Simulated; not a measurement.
# Molecular dynamics of BSiH$_{6}$F (part 1 of 3)

System: BSiH$_{6}$F.
Method: RKS B3LYP/def2-SVP.

It belongs to a series of runs on one base structure; here: dynamics from the highest image of the converged band. Figures and captions count atoms from 1; the log counts them from 0 in places.

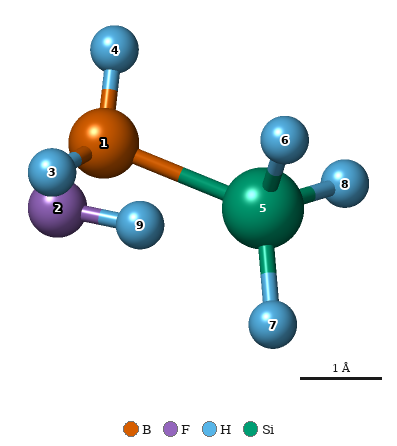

Fig. 1: The starting structure (ball-and-stick view, seen at a tilt; atoms are numbered from 1 in the order of the input). Bond lengths as drawn: B–H 1.20 Å, B–Si 2.14 Å, F–H 1.11 Å and H–Si 1.49 Å.

The input:
```yaml
crystal:
  periodic: [false, false, false]
  atoms:
    - { symbol: B, position_ang: [-0.118528, -0.264247, 0.121649] }
    - { symbol: F, position_ang: [0.300953, 0.625121, 1.470883] }
    - { symbol: H, position_ang: [0.712055, -0.07273, -0.725233] }
    - { symbol: H, position_ang: [-1.292438, -0.105946, -0.079777] }
    - { symbol: Si, position_ang: [0.128515, -2.289521, 0.780949] }
    - { symbol: H, position_ang: [-0.295678, -2.838386, -0.540737] }
    - { symbol: H, position_ang: [1.512903, -2.75822, 1.083468] }
    - { symbol: H, position_ang: [-0.793982, -2.796711, 1.839172] }
    - { symbol: H, position_ang: [0.3305, -0.483758, 1.507026] }
basis:
  gaussian: { orbitals: def2-SVP }
hamiltonian:
  xc: b3lyp
md:
  timestep: 0.5
  n_steps: 200
  ensemble: nve
  temperature: 300.0
  initial_velocities: maxwell_boltzmann
  seed: 3158
```

Run on 1 thread of Arm Neoverse V1, 24 GiB of memory available, shared host.

Run as:
```bash
dft run input.yaml --threads 1 --pin off --max-ram 2048MiB --backend cpu --events-out ev --progress --plain --runs-dir out
```

Output:
```
Engine: dft, aarch64-unknown-linux-gnu
Functional definition: B3LYP
  parameter a0 = 0.2
  parameter ax = 0.72
  parameter ac = 0.81
  exchange = (1 - a0 - ax)*slater_x + ax*b88_x + a0*exact_x
  correlation = (1 - ac)*vwn_rpa_c + ac*lyp_c
809 factors; integrals over basis functions are off by at most 3.6e-4 eV
mean field evaluation 1: about -11360.9480 eV, gradient 2.3e1 eV
mean field evaluation 2: about -11361.1758 eV, gradient 2.4e1 eV
mean field evaluation 4: about -11362.3440 eV, gradient 1.7e0 eV
mean field evaluation 8: about -11362.3629 eV, gradient 6.0e-2 eV
mean field -11362.36290112 eV, -417.5591349300 hartree, gradient 7.1e-6 eV, S^2 0.000000; 0 other end points of the search recorded, 0 dependent functions left out
the calculation of the forces begins
reference -11362.36313364 eV, -417.5591434748 hartree; 17, 17 occupied and 59, 59 virtual orbitals, 809 factors
md step     0: t =     0.00 fs  T =   300.0 K  F+E_penalty+E_count = -11362.36290112 eV  E_kin = 0.271446 eV  conserved = -11362.09145512 eV  (24 SCF iters)
these checks for a lower state are left out or cut short: starts, cluster_reference, orbital_swaps, neighbouring_geometries, increment
809 factors; integrals over basis functions are off by at most 3.5e-4 eV
mean field evaluation 16: about -11362.3415 eV, gradient 1.2e0 eV
mean field -11362.35843836 eV, -417.5589709264 hartree, gradient 1.6e-5 eV, S^2 0.000000; 0 other end points of the search recorded, 0 dependent functions left out
the calculation of the forces begins
reference -11362.35867059 eV, -417.5589794608 hartree; 17, 17 occupied and 59, 59 virtual orbitals, 809 factors
md step     1: t =     0.50 fs  T =   295.2 K  F+E_penalty+E_count = -11362.35843836 eV  E_kin = 0.267067 eV  conserved = -11362.09137113 eV  (27 SCF iters)
[... from here on the SCF iterations and repeated set-up lines of each step are left out, up to the last step ...]
md step     2: t =     1.00 fs  T =   281.8 K  F+E_penalty+E_count = -11362.34614221 eV  E_kin = 0.254938 eV  conserved = -11362.09120455 eV  (27 SCF iters)
md step     3: t =     1.50 fs  T =   262.5 K  F+E_penalty+E_count = -11362.32852506 eV  E_kin = 0.237537 eV  conserved = -11362.09098806 eV  (27 SCF iters)
md step     4: t =     2.00 fs  T =   241.1 K  F+E_penalty+E_count = -11362.30891634 eV  E_kin = 0.218152 eV  conserved = -11362.09076441 eV  (27 SCF iters)
md step     5: t =     2.50 fs  T =   221.3 K  F+E_penalty+E_count = -11362.29077685 eV  E_kin = 0.200197 eV  conserved = -11362.09057951 eV  (27 SCF iters)
md step     6: t =     3.00 fs  T =   206.1 K  F+E_penalty+E_count = -11362.27698884 eV  E_kin = 0.186522 eV  conserved = -11362.09046669 eV  (27 SCF iters)
md step     7: t =     3.50 fs  T =   197.7 K  F+E_penalty+E_count = -11362.26933620 eV  E_kin = 0.178899 eV  conserved = -11362.09043734 eV  (27 SCF iters)
md step     8: t =     4.00 fs  T =   196.5 K  F+E_penalty+E_count = -11362.26832027 eV  E_kin = 0.177841 eV  conserved = -11362.09047878 eV  (28 SCF iters)
md step     9: t =     4.50 fs  T =   202.0 K  F+E_penalty+E_count = -11362.27334015 eV  E_kin = 0.182778 eV  conserved = -11362.09056229 eV  (28 SCF iters)
md step    10: t =     5.00 fs  T =   212.7 K  F+E_penalty+E_count = -11362.28313070 eV  E_kin = 0.192477 eV  conserved = -11362.09065387 eV  (28 SCF iters)
md step    11: t =     5.50 fs  T =   227.2 K  F+E_penalty+E_count = -11362.29628923 eV  E_kin = 0.205564 eV  conserved = -11362.09072512 eV  (28 SCF iters)
md step    12: t =     6.00 fs  T =   244.2 K  F+E_penalty+E_count = -11362.31172737 eV  E_kin = 0.220969 eV  conserved = -11362.09075857 eV  (27 SCF iters)
md step    13: t =     6.50 fs  T =   263.3 K  F+E_penalty+E_count = -11362.32895712 eV  E_kin = 0.238207 eV  conserved = -11362.09074979 eV  (27 SCF iters)
md step    14: t =     7.00 fs  T =   284.6 K  F+E_penalty+E_count = -11362.34818714 eV  E_kin = 0.257483 eV  conserved = -11362.09070395 eV  (27 SCF iters)
md step    15: t =     7.50 fs  T =   309.0 K  F+E_penalty+E_count = -11362.37026266 eV  E_kin = 0.279630 eV  conserved = -11362.09063245 eV  (27 SCF iters)
md step    16: t =     8.00 fs  T =   338.1 K  F+E_penalty+E_count = -11362.39649318 eV  E_kin = 0.305942 eV  conserved = -11362.09055146 eV  (27 SCF iters)
md step    17: t =     8.50 fs  T =   373.5 K  F+E_penalty+E_count = -11362.42840076 eV  E_kin = 0.337919 eV  conserved = -11362.09048133 eV  (25 SCF iters)
md step    18: t =     9.00 fs  T =   416.6 K  F+E_penalty+E_count = -11362.46740383 eV  E_kin = 0.376958 eV  conserved = -11362.09044584 eV  (27 SCF iters)
md step    19: t =     9.50 fs  T =   468.6 K  F+E_penalty+E_count = -11362.51444333 eV  E_kin = 0.423971 eV  conserved = -11362.09047260 eV  (27 SCF iters)
md step    20: t =    10.00 fs  T =   529.4 K  F+E_penalty+E_count = -11362.56956250 eV  E_kin = 0.478973 eV  conserved = -11362.09058974 eV  (27 SCF iters)
md step    21: t =    10.50 fs  T =   597.6 K  F+E_penalty+E_count = -11362.63149491 eV  E_kin = 0.540677 eV  conserved = -11362.09081769 eV  (27 SCF iters)
md step    22: t =    11.00 fs  T =   670.0 K  F+E_penalty+E_count = -11362.69738747 eV  E_kin = 0.606232 eV  conserved = -11362.09115573 eV  (27 SCF iters)
md step    23: t =    11.50 fs  T =   741.9 K  F+E_penalty+E_count = -11362.76286408 eV  E_kin = 0.671301 eV  conserved = -11362.09156344 eV  (26 SCF iters)
md step    24: t =    12.00 fs  T =   807.6 K  F+E_penalty+E_count = -11362.82268951 eV  E_kin = 0.730742 eV  conserved = -11362.09194773 eV  (28 SCF iters)
md step    25: t =    12.50 fs  T =   862.1 K  F+E_penalty+E_count = -11362.87221004 eV  E_kin = 0.780042 eV  conserved = -11362.09216763 eV  (26 SCF iters)
md step    26: t =    13.00 fs  T =   903.3 K  F+E_penalty+E_count = -11362.90942503 eV  E_kin = 0.817342 eV  conserved = -11362.09208276 eV  (27 SCF iters)
md step    27: t =    13.50 fs  T =   934.2 K  F+E_penalty+E_count = -11362.93694584 eV  E_kin = 0.845305 eV  conserved = -11362.09164096 eV  (27 SCF iters)
md step    28: t =    14.00 fs  T =   963.3 K  F+E_penalty+E_count = -11362.96256214 eV  E_kin = 0.871598 eV  conserved = -11362.09096398 eV  (27 SCF iters)
md step    29: t =    14.50 fs  T =  1002.3 K  F+E_penalty+E_count = -11362.99722811 eV  E_kin = 0.906877 eV  conserved = -11362.09035115 eV  (27 SCF iters)
md step    30: t =    15.00 fs  T =  1061.4 K  F+E_penalty+E_count = -11363.05053441 eV  E_kin = 0.960391 eV  conserved = -11362.09014337 eV  (27 SCF iters)
md step    31: t =    15.50 fs  T =  1144.1 K  F+E_penalty+E_count = -11363.12571747 eV  E_kin = 1.035209 eV  conserved = -11362.09050809 eV  (26 SCF iters)
md step    32: t =    16.00 fs  T =  1244.4 K  F+E_penalty+E_count = -11363.21727817 eV  E_kin = 1.125960 eV  conserved = -11362.09131832 eV  (26 SCF iters)
md step    33: t =    16.50 fs  T =  1349.1 K  F+E_penalty+E_count = -11363.31290780 eV  E_kin = 1.220671 eV  conserved = -11362.09223676 eV  (27 SCF iters)
md step    34: t =    17.00 fs  T =  1442.9 K  F+E_penalty+E_count = -11363.39852841 eV  E_kin = 1.305603 eV  conserved = -11362.09292587 eV  (27 SCF iters)
md step    35: t =    17.50 fs  T =  1514.3 K  F+E_penalty+E_count = -11363.46342172 eV  E_kin = 1.370209 eV  conserved = -11362.09321319 eV  (27 SCF iters)
md step    36: t =    18.00 fs  T =  1558.2 K  F+E_penalty+E_count = -11363.50299127 eV  E_kin = 1.409874 eV  conserved = -11362.09311702 eV  (23 SCF iters)
md step    37: t =    18.50 fs  T =  1575.9 K  F+E_penalty+E_count = -11363.51865298 eV  E_kin = 1.425877 eV  conserved = -11362.09277629 eV  (27 SCF iters)
md step    38: t =    19.00 fs  T =  1573.2 K  F+E_penalty+E_count = -11363.51585176 eV  E_kin = 1.423500 eV  conserved = -11362.09235155 eV  (27 SCF iters)
md step    39: t =    19.50 fs  T =  1557.9 K  F+E_penalty+E_count = -11363.50161442 eV  E_kin = 1.409650 eV  conserved = -11362.09196456 eV  (27 SCF iters)
md step    40: t =    20.00 fs  T =  1537.2 K  F+E_penalty+E_count = -11363.48260881 eV  E_kin = 1.390934 eV  conserved = -11362.09167505 eV  (27 SCF iters)
md step    41: t =    20.50 fs  T =  1517.0 K  F+E_penalty+E_count = -11363.46408225 eV  E_kin = 1.372589 eV  conserved = -11362.09149355 eV  (27 SCF iters)
md step    42: t =    21.00 fs  T =  1501.0 K  F+E_penalty+E_count = -11363.44957337 eV  E_kin = 1.358173 eV  conserved = -11362.09140028 eV  (27 SCF iters)
md step    43: t =    21.50 fs  T =  1491.7 K  F+E_penalty+E_count = -11363.44111388 eV  E_kin = 1.349747 eV  conserved = -11362.09136646 eV  (27 SCF iters)
md step    44: t =    22.00 fs  T =  1490.1 K  F+E_penalty+E_count = -11363.43962160 eV  E_kin = 1.348257 eV  conserved = -11362.09136441 eV  (27 SCF iters)
md step    45: t =    22.50 fs  T =  1496.3 K  F+E_penalty+E_count = -11363.44529359 eV  E_kin = 1.353916 eV  conserved = -11362.09137741 eV  (27 SCF iters)
md step    46: t =    23.00 fs  T =  1510.2 K  F+E_penalty+E_count = -11363.45787759 eV  E_kin = 1.366479 eV  conserved = -11362.09139895 eV  (27 SCF iters)
md step    47: t =    23.50 fs  T =  1531.1 K  F+E_penalty+E_count = -11363.47679890 eV  E_kin = 1.385368 eV  conserved = -11362.09143114 eV  (27 SCF iters)
md step    48: t =    24.00 fs  T =  1558.0 K  F+E_penalty+E_count = -11363.50118369 eV  E_kin = 1.409709 eV  conserved = -11362.09147518 eV  (27 SCF iters)
md step    49: t =    24.50 fs  T =  1589.7 K  F+E_penalty+E_count = -11363.52990042 eV  E_kin = 1.438378 eV  conserved = -11362.09152250 eV  (26 SCF iters)
md step    50: t =    25.00 fs  T =  1624.8 K  F+E_penalty+E_count = -11363.56174410 eV  E_kin = 1.470193 eV  conserved = -11362.09155095 eV  (27 SCF iters)
md step    51: t =    25.50 fs  T =  1662.5 K  F+E_penalty+E_count = -11363.59579830 eV  E_kin = 1.504264 eV  conserved = -11362.09153397 eV  (27 SCF iters)
md step    52: t =    26.00 fs  T =  1702.4 K  F+E_penalty+E_count = -11363.63182223 eV  E_kin = 1.540358 eV  conserved = -11362.09146415 eV  (26 SCF iters)
md step    53: t =    26.50 fs  T =  1745.1 K  F+E_penalty+E_count = -11363.67034017 eV  E_kin = 1.578968 eV  conserved = -11362.09137238 eV  (26 SCF iters)
md step    54: t =    27.00 fs  T =  1791.3 K  F+E_penalty+E_count = -11363.71216072 eV  E_kin = 1.620833 eV  conserved = -11362.09132773 eV  (23 SCF iters)
md step    55: t =    27.50 fs  T =  1841.2 K  F+E_penalty+E_count = -11363.75737304 eV  E_kin = 1.665970 eV  conserved = -11362.09140268 eV  (27 SCF iters)
md step    56: t =    28.00 fs  T =  1892.9 K  F+E_penalty+E_count = -11363.80432876 eV  E_kin = 1.712706 eV  conserved = -11362.09162309 eV  (27 SCF iters)
md step    57: t =    28.50 fs  T =  1942.2 K  F+E_penalty+E_count = -11363.84930551 eV  E_kin = 1.757363 eV  conserved = -11362.09194296 eV  (27 SCF iters)
md step    58: t =    29.00 fs  T =  1983.8 K  F+E_penalty+E_count = -11363.88720662 eV  E_kin = 1.794943 eV  conserved = -11362.09226337 eV  (26 SCF iters)
md step    59: t =    29.50 fs  T =  2012.0 K  F+E_penalty+E_count = -11363.91301885 eV  E_kin = 1.820538 eV  conserved = -11362.09248062 eV  (26 SCF iters)
md step    60: t =    30.00 fs  T =  2023.4 K  F+E_penalty+E_count = -11363.92333135 eV  E_kin = 1.830799 eV  conserved = -11362.09253260 eV  (27 SCF iters)
md step    61: t =    30.50 fs  T =  2016.8 K  F+E_penalty+E_count = -11363.91727908 eV  E_kin = 1.824869 eV  conserved = -11362.09241035 eV  (27 SCF iters)
md step    62: t =    31.00 fs  T =  1994.4 K  F+E_penalty+E_count = -11363.89669313 eV  E_kin = 1.804546 eV  conserved = -11362.09214762 eV  (27 SCF iters)
md step    63: t =    31.50 fs  T =  1960.4 K  F+E_penalty+E_count = -11363.86560282 eV  E_kin = 1.773802 eV  conserved = -11362.09180036 eV  (27 SCF iters)
md step    64: t =    32.00 fs  T =  1920.8 K  F+E_penalty+E_count = -11363.82939558 eV  E_kin = 1.737969 eV  conserved = -11362.09142622 eV  (27 SCF iters)
md step    65: t =    32.50 fs  T =  1882.0 K  F+E_penalty+E_count = -11363.79392008 eV  E_kin = 1.702844 eV  conserved = -11362.09107572 eV  (27 SCF iters)
md step    66: t =    33.00 fs  T =  1850.0 K  F+E_penalty+E_count = -11363.76469339 eV  E_kin = 1.673907 eV  conserved = -11362.09078624 eV  (27 SCF iters)
md step    67: t =    33.50 fs  T =  1829.9 K  F+E_penalty+E_count = -11363.74628606 eV  E_kin = 1.655702 eV  conserved = -11362.09058421 eV  (27 SCF iters)
md step    68: t =    34.00 fs  T =  1825.1 K  F+E_penalty+E_count = -11363.74188122 eV  E_kin = 1.651394 eV  conserved = -11362.09048735 eV  (27 SCF iters)
md step    69: t =    34.50 fs  T =  1837.4 K  F+E_penalty+E_count = -11363.75298454 eV  E_kin = 1.662479 eV  conserved = -11362.09050529 eV  (27 SCF iters)
md step    70: t =    35.00 fs  T =  1866.3 K  F+E_penalty+E_count = -11363.77926697 eV  E_kin = 1.688626 eV  conserved = -11362.09064104 eV  (27 SCF iters)
md step    71: t =    35.50 fs  T =  1909.4 K  F+E_penalty+E_count = -11363.81853486 eV  E_kin = 1.727647 eV  conserved = -11362.09088763 eV  (27 SCF iters)
md step    72: t =    36.00 fs  T =  1962.4 K  F+E_penalty+E_count = -11363.86686818 eV  E_kin = 1.775644 eV  conserved = -11362.09122405 eV  (23 SCF iters)
md step    73: t =    36.50 fs  T =  2019.6 K  F+E_penalty+E_count = -11363.91899632 eV  E_kin = 1.827390 eV  conserved = -11362.09160650 eV  (27 SCF iters)
md step    74: t =    37.00 fs  T =  2074.5 K  F+E_penalty+E_count = -11363.96901182 eV  E_kin = 1.877044 eV  conserved = -11362.09196782 eV  (27 SCF iters)
md step    75: t =    37.50 fs  T =  2121.1 K  F+E_penalty+E_count = -11364.01145278 eV  E_kin = 1.919233 eV  conserved = -11362.09222025 eV  (26 SCF iters)
md step    76: t =    38.00 fs  T =  2155.5 K  F+E_penalty+E_count = -11364.04264919 eV  E_kin = 1.950370 eV  conserved = -11362.09227935 eV  (26 SCF iters)
md step    77: t =    38.50 fs  T =  2177.0 K  F+E_penalty+E_count = -11364.06194286 eV  E_kin = 1.969832 eV  conserved = -11362.09211042 eV  (26 SCF iters)
md step    78: t =    39.00 fs  T =  2188.7 K  F+E_penalty+E_count = -11364.07211147 eV  E_kin = 1.980338 eV  conserved = -11362.09177345 eV  (26 SCF iters)
md step    79: t =    39.50 fs  T =  2195.9 K  F+E_penalty+E_count = -11364.07835709 eV  E_kin = 1.986927 eV  conserved = -11362.09142976 eV  (27 SCF iters)
md step    80: t =    40.00 fs  T =  2204.4 K  F+E_penalty+E_count = -11364.08583674 eV  E_kin = 1.994563 eV  conserved = -11362.09127402 eV  (27 SCF iters)
md step    81: t =    40.50 fs  T =  2216.3 K  F+E_penalty+E_count = -11364.09678816 eV  E_kin = 2.005373 eV  conserved = -11362.09141555 eV  (26 SCF iters)
md step    82: t =    41.00 fs  T =  2229.4 K  F+E_penalty+E_count = -11364.10896297 eV  E_kin = 2.017165 eV  conserved = -11362.09179820 eV  (26 SCF iters)
md step    83: t =    41.50 fs  T =  2237.2 K  F+E_penalty+E_count = -11364.11645962 eV  E_kin = 2.024220 eV  conserved = -11362.09223938 eV  (27 SCF iters)
md step    84: t =    42.00 fs  T =  2232.4 K  F+E_penalty+E_count = -11364.11242308 eV  E_kin = 2.019877 eV  conserved = -11362.09254650 eV  (27 SCF iters)
md step    85: t =    42.50 fs  T =  2209.6 K  F+E_penalty+E_count = -11364.09193993 eV  E_kin = 1.999323 eV  conserved = -11362.09261650 eV  (27 SCF iters)
md step    86: t =    43.00 fs  T =  2167.5 K  F+E_penalty+E_count = -11364.05366998 eV  E_kin = 1.961215 eV  conserved = -11362.09245536 eV  (27 SCF iters)
md step    87: t =    43.50 fs  T =  2108.4 K  F+E_penalty+E_count = -11363.99985577 eV  E_kin = 1.907716 eV  conserved = -11362.09213992 eV  (27 SCF iters)
md step    88: t =    44.00 fs  T =  2037.4 K  F+E_penalty+E_count = -11363.93524513 eV  E_kin = 1.843484 eV  conserved = -11362.09176139 eV  (26 SCF iters)
md step    89: t =    44.50 fs  T =  1961.0 K  F+E_penalty+E_count = -11363.86572121 eV  E_kin = 1.774330 eV  conserved = -11362.09139109 eV  (27 SCF iters)
md step    90: t =    45.00 fs  T =  1885.6 K  F+E_penalty+E_count = -11363.79718418 eV  E_kin = 1.706116 eV  conserved = -11362.09106843 eV  (23 SCF iters)
```

Time and hardware: the B3LYP/def2-SVP dynamics run behind this (9 atoms in its input) needed 7.5 min of wall time on one thread of Arm Neoverse V1. The machine was shared with other jobs. The program was a development build.
